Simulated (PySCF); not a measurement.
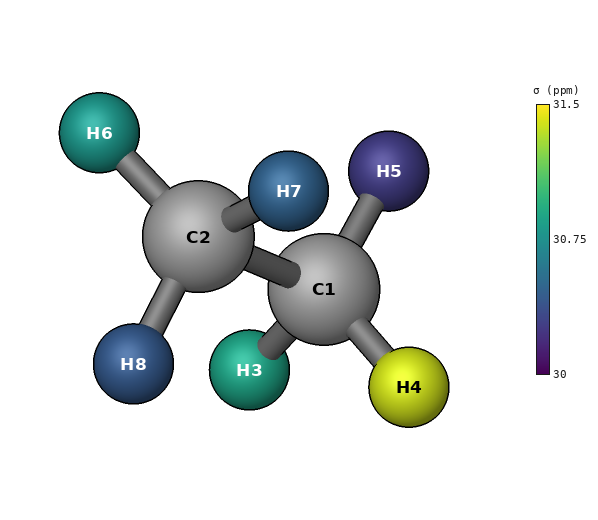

Atoms are coloured by their isotropic NMR shieldings (H only, the others grey). Geometry: a frame of a GFN2-xTB molecular-dynamics simulation, not a minimum. Method: GIAO PBE0/pcSseg-1 NMR shielding, non-relativistic, gas phase (PySCF 2.14.0).

List the isotropic NMR shieldings of the H atoms.

| atom | σ (ppm) |
| --- | --- |
| H3 | 30.88 |
| H4 | 31.39 |
| H5 | 30.27 |
| H6 | 30.79 |
| H7 | 30.47 |
| H8 | 30.43 |

Cost: the PBE0/pcSseg-1 NMR shielding run behind this (8 atoms in its input) took 5.4 s of wall time on one thread (processor not recorded).
